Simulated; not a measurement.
## A bimetallic surface: Hf on Al(111), half in the top layer, both faces

Wanted: the photoemission signature of Hf on Al(111), half in the top layer, both faces. Spin–orbit coupling is left out of the bands throughout.

Program: an electronic-structure code. Level of theory: DFT, LDA, plane-wave PAW, default files, scalar-relativistic. Results are calculated unless marked as measured.

### 1. The structure

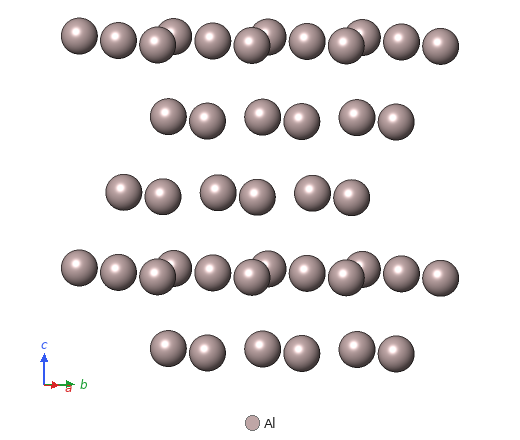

The cell as given, from the side, with the c axis up (aluminium light grey). 2×3×1 cells are drawn. Some periodic images of atoms are drawn too.

The cell holds 5 atoms: 5 Al. Its edges and angles: a = 2.857 Å, b = 2.857 Å, c = 23.330 Å, α = 90.0°, β = 90.0°, γ = 60.0°. It derives from Al. Vacuum lies along c.

### 2. The clean face

The clean face is the reference for what the added atoms change.

The input, input.yaml:

```yaml
crystal:
  lattice:
    - [2.856711396, 0.0, 0.0]
    - [1.428355698, 2.4739846402, 0.0]
    - [0.0, 0.0, 23.3299803501]
  atoms:
    - { symbol: Al, position: [0.0, 0.0, 0.699956884] }
    - { symbol: Al, position: [0.666666667, 0.666666667, 0.599978442] }
    - { symbol: Al, position: [0.333333333, 0.333333333, 0.5] }
    - { symbol: Al, position: [0.0, 0.0, 0.400021558] }
    - { symbol: Al, position: [0.666666667, 0.666666667, 0.300043116] }
kpoints:
  mp_grid: { grid: [18, 18, 1] }
scf:
  occupations: { method: fermi_dirac, width: 0.05 }
  n_extra_bands: 12
hamiltonian:
  xc: lda
  pseudopotentials: { kind: paw }
output:
  forces: true
  write_potential: true
  volumetric_format: []
  dos:
    projected: true
    de: 0.05
    e_range: [-30, 12]
    method: { smearing: { sigma: 0.1, scheme: gaussian } }
relax:
  f_tol: 0.03
  max_steps: 50
  constraints: [{ sites: [2] }]
```

Run with:

```console
> dft run input.yaml --threads 4 --pin off --max-ram 14336MiB --backend cpu --events-out ev --progress --plain --runs-dir out
```

Numbers of over 12 decimals in the logs are rounded to 6 here.

Log:

```text
scf.n_extra_bands = 12 over 8 filled bands (N_el = 15.0): the run solves 20 bands
Engine: dft, aarch64-unknown-linux-gnu
Pseudopotentials: kind: paw
Pseudopotential: Al, paw, valence charge 3, recommended cutoff 420 eV (normal), Al.paw
Functional definition: SPW92
  exchange = slater_x
  correlation = pw_c
Crystal: 5 atoms, lattice volume = 164.884 Å³
Basis set: ecut = 420 eV, 3233 PW (Γ)
Bands: 20, of which v1, the nominal top of the filled ones, is band 8 counted from 1 (7 counted from 0)
Symmetry: 12 space group operations
Space group: P-3m1 (ITA 164), of the structure as read, at distance tolerance 5.5e-5 Å
k-points: 37 of 324
Non-local potential: Al, projectors of the file, l = 0: 2, l = 1: 2, l = 2: 1
PAW form: soft (Blöchl's): semilocal exchange-correlation on the pseudo side does not see the compensation charge
PAW frozen core: Al, regenerated for the run's functional, and the local potential with it (the file was generated under x = pbe(κ = 0.804, μ = 0.219515), c = pbe(β = 0.066725))
PAW one-centre angular grid: Al, 110 points (default); XC on 64 Gauss nodes
Initial density: superposition of atomic densities (neutral atoms: chi_scale 0, normalization atom), corrected by the library's trained network
Initial wavefunctions: pseudopotential atomic-orbital guess
Functional: x = slater, c = lda
SCF iter   1: F=—  HF=-2563.489527 eV  |F-HF|=—  |Δ(HF+E_count)|=         —  Δρ=2.72e-3  dr2=5.91e-2  ethr=1.77e-3  ⟨swp⟩=9.0  Hψ=5847  notcnv=0  defer=51
preconditioner: auto → LDOS  [metal: Δε(μ)=0.076 eV  Ē_g=8.767 eV  σ=0.050 eV  W_gap=0.36  n_scr=12 (ndim 8)  ℏωp=11.2 eV  f_vac=0.394  D(μ)=1.87/eV (n_scr^D=10)  β→1.0]
SCF iter   2: F=—  HF=-2563.483316 eV  |F-HF|=—  |Δ(HF+E_count)|=   6.21e-3  Δρ=5.15e-4  dr2=1.27e-3  ethr=3.94e-4  ⟨swp⟩=2.1  Hψ=1200  notcnv=0  defer=164
SCF iter   3: F=—  HF=-2563.483531 eV  |F-HF|=—  |Δ(HF+E_count)|=   2.15e-4  Δρ=1.37e-4  dr2=2.26e-4  ethr=8.46e-6  ⟨swp⟩=2.6  Hψ=935  notcnv=0  defer=178
SCF iter   4: F=—  HF=-2563.483518 eV  |F-HF|=—  |Δ(HF+E_count)|=   1.25e-5  Δρ=3.61e-5  dr2=2.39e-5  ethr=1.51e-6  ⟨swp⟩=1.5  Hψ=666  notcnv=0  defer=177
iter 5 did not close the SCF: its close was put off for the readings that it lacked (scf_convergence_deferred on its scf_iter line)
SCF iter   5: F=-2563.483518 eV  HF=-2563.483518 eV  |F-HF|=3.17e-7  |Δ(HF+E_count)|=   1.24e-7  Δρ=9.81e-6  dr2=6.77e-7  ethr=1.60e-7  ⟨swp⟩=1.6  Hψ=641  notcnv=0  defer=177
SCF iter   6: F=-2563.483518 eV  HF=-2563.483518 eV  |F-HF|=7.58e-9  |Δ(HF+E_count)|=   1.56e-7  Δρ=1.89e-6  dr2=7.76e-9  ethr=4.51e-9  ⟨swp⟩=13.8  Hψ=5686  notcnv=0
SCF 1 converged in 6 iterations: F = -2563.483518 eV  dr2 = 7.76e-9
  greatest PAW one-centre occupation: 0.475 electrons in one spin orbital (limit 2), on the Al atom at site 4 (counted from 0), in its partial waves of l = 0
relax step   1: F+E_penalty+E_count = -2563.48351843 eV  Δ(F+E_penalty+E_count) = +0.000e0 eV  max|allowed force component| = 1.035e-1 eV/Å  Δτ_max = 0.0000 Å  (6 SCF iters, dr2 threshold 2.25e-5 eV, accepted)
Initial density: handed on by an earlier stage of this run
Initial wavefunctions: those handed on with the density
iter 1 solved again at ethr=1.03e-3 eV; its pass at ethr=3.10e-3 eV (dr2=1.55e-1 eV) is discarded
SCF iter   1: F=—  HF=-2563.503460 eV  |F-HF|=—  |Δ(HF+E_count)|=         —  Δρ=2.55e-3  dr2=1.64e-1  ethr=1.03e-3  ⟨swp⟩=1.1  Hψ=3926  notcnv=0  defer=157
preconditioner: auto → LDOS  [metal: Δε(μ)=0.009 eV  Ē_g=8.862 eV  σ=0.050 eV  W_gap=0.05  n_scr=12 (ndim 8)  ℏωp=11.2 eV  f_vac=0.406  D(μ)=2.11/eV (n_scr^D=10)  β→1.0]
SCF iter   2: F=—  HF=-2563.493497 eV  |F-HF|=—  |Δ(HF+E_count)|=   9.96e-3  Δρ=6.81e-4  dr2=2.12e-3  ethr=1.03e-3  ⟨swp⟩=1.5  Hψ=592  notcnv=0  defer=157
SCF iter   3: F=—  HF=-2563.492466 eV  |F-HF|=—  |Δ(HF+E_count)|=   1.03e-3  Δρ=2.07e-4  dr2=4.68e-4  ethr=1.41e-5  ⟨swp⟩=2.2  Hψ=920  notcnv=0  defer=168
SCF iter   4: F=—  HF=-2563.492422 eV  |F-HF|=—  |Δ(HF+E_count)|=   4.33e-5  Δρ=5.83e-5  dr2=5.49e-5  ethr=3.12e-6  ⟨swp⟩=1.2  Hψ=571  notcnv=0  defer=168
SCF iter   5: F=—  HF=-2563.492421 eV  |F-HF|=—  |Δ(HF+E_count)|=   1.89e-6  Δρ=9.03e-6  dr2=4.49e-7  ethr=3.66e-7  ⟨swp⟩=1.1  Hψ=743  notcnv=0  defer=185
SCF iter   6: F=-2563.492421 eV  HF=-2563.492421 eV  |F-HF|=2.94e-8  |Δ(HF+E_count)|=   4.85e-7  Δρ=3.06e-6  dr2=4.47e-8  ethr=6.67e-10  ⟨swp⟩=15.4  Hψ=4990  notcnv=0
SCF 2 converged in 6 iterations: F = -2563.492421 eV  dr2 = 4.47e-8
  greatest PAW one-centre occupation: 0.474 electrons in one spin orbital (limit 2), on the Al atom at site 4 (counted from 0), in its partial waves of l = 0
relax step   2: F+E_penalty+E_count = -2563.49242104 eV  Δ(F+E_penalty+E_count) = -8.903e-3 eV  max|allowed force component| = 4.892e-2 eV/Å  Δτ_max = 0.0984 Å  (6 SCF iters, accepted)
SCF iter   1: F=—  HF=-2563.494435 eV  |F-HF|=—  |Δ(HF+E_count)|=         —  Δρ=6.22e-4  dr2=1.00e-2  ethr=6.21e-4  ⟨swp⟩=3.5  Hψ=1934  notcnv=0  defer=189
preconditioner: auto → LDOS  [metal: Δε(μ)=0.021 eV  Ē_g=8.810 eV  σ=0.050 eV  W_gap=0.11  n_scr=12 (ndim 8)  ℏωp=11.2 eV  f_vac=0.397  D(μ)=1.65/eV (n_scr^D=10)  β→1.0]
SCF iter   2: F=—  HF=-2563.493867 eV  |F-HF|=—  |Δ(HF+E_count)|=   5.68e-4  Δρ=1.84e-4  dr2=9.11e-4  ethr=6.69e-5  ⟨swp⟩=1.4  Hψ=1055  notcnv=0  defer=189
SCF iter   3: F=—  HF=-2563.493755 eV  |F-HF|=—  |Δ(HF+E_count)|=   1.12e-4  Δρ=3.44e-5  dr2=1.90e-5  ethr=6.08e-6  ⟨swp⟩=2.2  Hψ=799  notcnv=0  defer=189
SCF iter   4: F=—  HF=-2563.493753 eV  |F-HF|=—  |Δ(HF+E_count)|=   1.41e-6  Δρ=7.06e-6  dr2=2.93e-7  ethr=1.26e-7  ⟨swp⟩=1.2  Hψ=589  notcnv=0  defer=189
SCF iter   5: F=-2563.493753 eV  HF=-2563.493753 eV  |F-HF|=1.30e-8  |Δ(HF+E_count)|=   1.26e-7  Δρ=1.87e-6  dr2=2.01e-8  ethr=6.67e-10  ⟨swp⟩=14.5  Hψ=5022  notcnv=0
SCF 3 converged in 5 iterations: F = -2563.493753 eV  dr2 = 2.01e-8
relax step   3: F+E_penalty+E_count = -2563.49375338 eV  Δ(F+E_penalty+E_count) = -1.332e-3 eV  max|allowed force component| = 2.732e-3 eV/Å  Δτ_max = 0.0229 Å  (5 SCF iters, accepted)
NSCF: frozen V_eff on 37 k-points
the band table was solved once a step of the walk had ended and its energy, with any forces and stress, was formed, with the checks that follow a solve (5702 applications of the Hamiltonian). They found nothing against the state; the energy, forces and stress were not computed again (output.eigenvalues in the input reference)
WARN: The output density's exchange-correlation potential varies sharply where the density is thin. Do not read a vacuum level from v_tot or v_xc, or from such a field of the output density. On a cell that repeats whose density bears no net charge and no dipole along the vacuum's axis use v_es (v_loc + v_h of the components); under efield.dipole_correction with no amplitude use v_es + v_field, which holds any externa [...]
SCF converged after 5 iterations
Free energy (F): -2563.493753 eV
Harris-Foulkes:  -2563.493753 eV  (|F-HF|=1.30e-8)
Internal energy: -2563.478698 eV  (E = F + TS)
E sigma→0 (E₀):  -2563.486226 eV
Entropy (-TS):   -0.015055 eV (-3.011 meV/atom)
Fermi energy:    1.772541 eV
--- Per-component energies (eV) ---
  E_band       = -36.872772
  E_kinetic    = 111.595247
  E_local      = -2873.942581  (includes V_loc(G=0)·N_el)
  E_nonlocal   = 55.412168
  E_hartree    = 1417.011693
  E_xc         = -194.855930
  E_vxc        = -144.091942  (∫ρ·V_xc dr)
  E_paw        = -2216.171153  (= ΣΔE_a)
  E_vpaw       = -19.866398  (= ΣTr[D̂ρ^β])
  E_aug_tail   = -0.000020  (compensation charges beyond the density's cutoff)
  E_ewald      = 1137.193295
  E_core_change = 0.278583  (= ΣΔE_core)
  E_smearing   = -0.015055  (= −TS)
  E_closure    = 0.000000  (closes the sum)
  Σ components = -2563.493753   (vs F -2563.493753, Δ=0.00e0)
--- Forces (eV/Å), atoms counted from 1 ---
  atom   1  Al    -0.00000000     0.00000000     0.00186112
  atom   2  Al    -0.00000000     0.00000000     0.00273151
  atom   3  Al    -0.00000000     0.00000000     0.00000000
  atom   4  Al     0.00000000    -0.00000000    -0.00273151
  atom   5  Al     0.00000000    -0.00000000    -0.00186112
  max |Σ_I F_I| component: 9.25e-18 eV/Å
--- Band table (eV; the first three rows and the last of 37) ---
  k-point 0: bands = [... 4 lower, -3.7508, -1.7234, 0.7710, 3.1098, 4.8992, 6.0455, 6.3039, 8.2392, ... 8 higher]
  k-point 1: bands = [... 4 lower, -3.6778, -1.6540, 0.8403, 3.1782, 4.9697, 6.1168, 6.3757, 8.3032, ... 8 higher]
  k-point 2: bands = [... 4 lower, -3.4591, -1.4459, 1.0476, 3.3815, 5.1778, 6.3271, 6.5869, 8.4257, ... 8 higher]
  k-point 36: bands = [... 4 lower, -0.6860, -0.6860, 0.1737, 0.1737, 0.7074, 1.5112, 2.4252, 2.4252, ... 8 higher]
--- Relaxed structure (3 steps of the walk, 3 accepted, 0 SCFs on fresh bases) ---
  F+E_penalty+E_count = -2563.49375338 eV   max|allowed force component| = 2.732e-3 eV/Å
  atoms:
    - { symbol: Al, position: [-4.043267520015156e-18, -1.1102230256591329e-18, 0.696722] }
    - { symbol: Al, position: [0.666667, 0.666667, 0.597588] }
    - { symbol: Al, position: [0.333333, 0.333333, 0.500000] }
    - { symbol: Al, position: [1.0568415462254312e-18, -1.110223025659132e-18, 0.402412] }
    - { symbol: Al, position: [0.666667, 0.666667, 0.303278] }
```

Run time: 4.2 s. Hardware: 4 threads of Arm Neoverse V2, shared host; peak memory 0.45 GiB.

Step by step:

```
step  energy less that of the first step (eV)  largest force component (eV/Å)
   1                                   0.0000                          0.1035
   2                                  -0.0089                          0.0489
   3                                  -0.0102                          0.0027
```

Forces are held to the 12 operations that the run works with; a distortion that breaks them can't arise in this run.

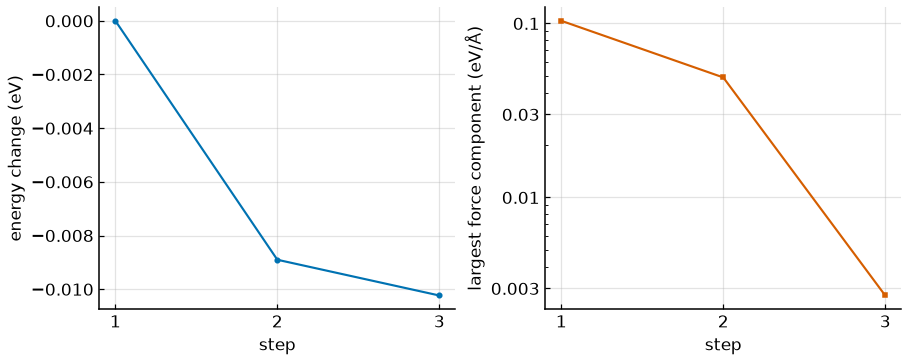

Energy and largest force along the relaxation.

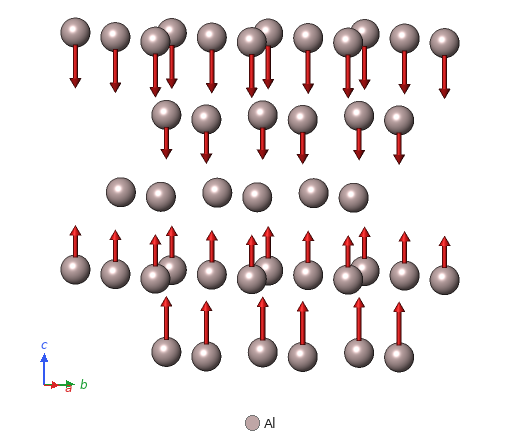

Displacements in the relaxation, exaggerated; the longest in the cell stands for 0.08 Å. 2×3×1 cells are drawn. Some periodic images of atoms are drawn too.

The atoms that moved most (Å):

```
atom     dx     dy      dz  length
 Al5  0.000  0.000   0.075   0.075
 Al1  0.000  0.000  -0.075   0.075
 Al4  0.000  0.000   0.056   0.056
 Al2  0.000  0.000  -0.056   0.056
```

Final coordinates:

```xyz
5
Lattice="2.8567 0.0000 0.0000 1.4284 2.4740 0.0000 0.0000 0.0000 23.3300" Properties=species:S:1:pos:R:3
Al    0.0000    0.0000   16.2545
Al    2.8567    1.6493   13.9417
Al    1.4284    0.8247   11.6650
Al    0.0000    0.0000    9.3883
Al    2.8567    1.6493    7.0755
```

Numbers from this step:

| Item | Value |
| --- | --- |
| free energy | -2563.4938 eV |
| energy at zero smearing | -2563.4862 eV |
| smearing term TS | 0.01505 eV |
| Fermi energy | 1.773 eV |
| symmetry operations | 12 |
| zero of energy | Fermi level |
| share of occupied states in no projected shell | 0.0152 of the occupied states in the window |
| DOS at the Fermi level | 1.718 states/eV/cell |
| work function, upper face | 4.283 eV |
| work function, lower face | 4.283 eV |

This run's widths, added to any smearing of the DOS itself: Gaussian 0.3 eV, Lorentzian 0.1 eV. The intensity by binding energy, zero at the Fermi level; values in % of the maximum within 13 eV:

```
binding energy (eV)  21.2 eV  100 eV  1253.6 eV  1486.7 eV  5414.7 eV
                 -1     1.31    1.35       1.31       1.30       1.29
                  0     48.2    50.6       48.2       48.1       47.5
                  1     98.0    98.8       97.9       97.8       97.5
                  2     69.9    79.9       68.9       68.2       65.4
                  3     79.0    88.1       78.2       77.6       74.7
                  4     69.9    68.6       70.1       70.2       70.2
                  5     72.7    66.7       73.3       73.7       75.0
                  6     53.4    51.6       53.4       53.5       53.6
                  7     57.0    53.7       57.2       57.3       57.8
                  8     45.6    42.8       46.0       46.1       46.5
                  9     43.6    37.8       44.3       44.6       45.8
                 10     36.4    27.5       37.7       38.2       40.2
                 11     12.5    7.49       13.2       13.6       14.8
                 12        -   0.443      0.560      0.566      0.590
```

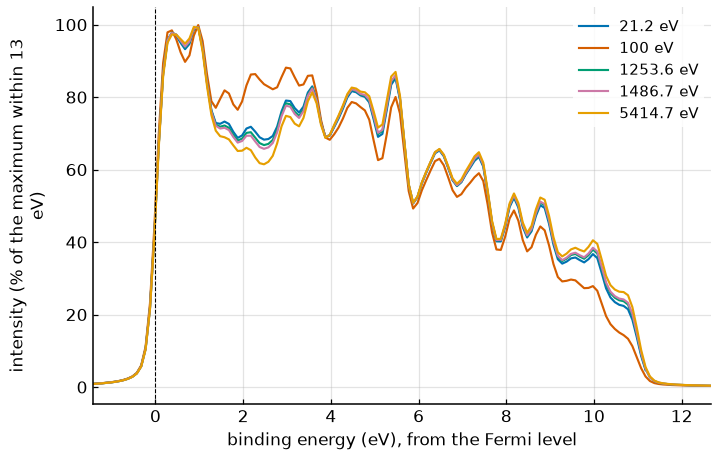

Intensity, plotted against binding energy.

The planar mean, electrostatic potential oscillates, so the rows of the table below give means over windows of 2.33 Å about each position, cut where the curve ends. Its maxima inside the range that stand out by 2 % of the span (Å: eV): 8.2: -0.540, 10.5: -0.664, 12.8: -0.664, 15.2: -0.540. Its minima: 7.1: -7.31, 9.3: -7.44, 11.7: -7.42, 14.0: -7.44, 16.2: -7.31.

From the Fermi level. Planar mean, electrostatic potential against z; means over each step:

```
z (Å)  planar mean, electrostatic potential (eV)
 1.17                                       4.28
 3.50                                       4.26
 5.83                                    -0.0217
 8.16                                      -4.63
10.48                                      -4.80
12.82                                      -4.80
15.14                                      -4.63
17.48                                     -0.169
19.80                                       4.26
22.13                                       4.28
```

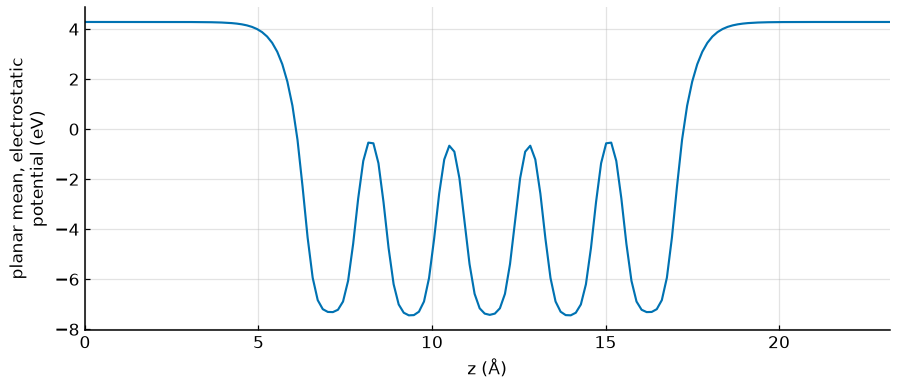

Planar mean, electrostatic potential, plotted against z.

The spectra weight each projected shell by its atomic cross section (Dirac–Hartree–Slater) and angular factor, for linear light with the analyser at 10° from the polarisation. Broadening, on top of any smearing of the DOS itself: a Gaussian of 0.3 eV and a Lorentzian of 0.1 eV plus 0 times the binding energy (full widths), Fermi edge at 20 K. Each atom is damped by exp[−depth/(λ cos θ)], θ = 30° from the normal, λ from the universal curve. Curves are cut 10 eV under the photon energy, above any shell that the free atom's threshold puts out of reach, or at the lower edge of the window: 11.2 eV at 21.2 eV, 12.7 eV at 100 eV, 12.7 eV at 1253.6 eV, 12.7 eV at 1486.7 eV and 12.7 eV at 5414.7 eV. Dipole terms alone, which is rough above 3 keV; no background, satellites or final-state effects.

Share of each shell in the spectrum's area (%), by photon energy:

```
shell  21.2 eV  100 eV  1253.6 eV  1486.7 eV  5414.7 eV
Al 3s     80.7    43.6       84.5       86.9       96.8
Al 3p     19.3    56.4       15.5       13.1        3.2
```

At the Fermi level the DOS is 1.72 states/eV a cell, and on the broadened curves Al 3p holds 72 % of the total there.

[end of part 1 of 5]

[Logs are printed without paths, hosts, clocks, repeated set-up lines and the standing remarks that a program may print on its own settings, such as how far it seeks lower states.]

[Hosts, paths, dates, database ids (printed as entryN), source tags and the programs' standing remarks are cut or masked in the printed files.]

[Maps of the electrostatic potential energy from the program leave out the sawtooth potential of an applied field or a dipole correction, so their vacuum need not be flat; work functions include it.]
